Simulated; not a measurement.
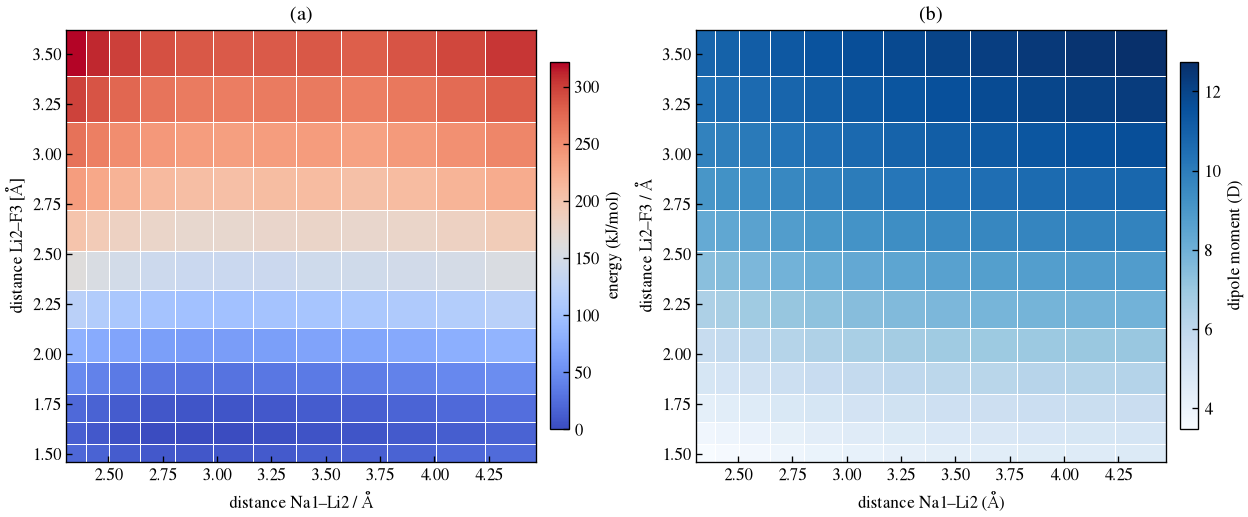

The system Na + LiF, spin multiplicity 2. 
- First axis: distance Na1–Li2. Second axis: distance Li2–F3.
- Nothing is relaxed (the angle Na1–Li2–F3 is fixed at 90 degrees).
- Grid: 12 × 12 points.
- Points are written as (first, second).
- All energies are given in kJ/mol relative to the lowest grid point.
- The D4 coefficients can switch as the alkali atoms part, which puts small steps into the map.
- These are results of UKS PBE-D4/def2-SVPD, not measurements.

Panel (a) is the energy; panel (b) is the computed dipole moment, in D.

The picture shows one coloured cell a grid point.

How does the dipole moment vary over the map, and what is it at the lowest grid point?

Leaving out the highest fifth of the energies, it runs from 3.5 D at (2.352 Å, 1.504 Å) to 11.4 D at (3.893 Å, 3.045 Å). At the lowest grid point, (2.889 Å, 1.593 Å), it is 4.5 D.

Run time: the run behind this (3 atoms in its input) needed 15 min (wall time) on one thread of Arm Neoverse V1. The host was shared, and the program was a development build.
